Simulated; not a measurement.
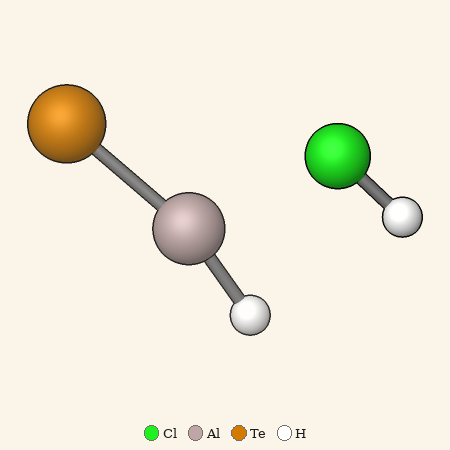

The computed structure is the end point of a PBE-D4/def2-SVP optimisation. No frequency run is at hand to confirm it as a minimum. Level of theory: RKS PBE-D4/def2-SVP, core potentials on Te.

### Estimate the dipole moment.

5.40 D.

Cost: the run behind this (5 atoms in its input) needed 18 s of wall time on 2 threads of Intel Xeon Platinum 8259CL. The host was shared, so the time is rough. The program was a development build.
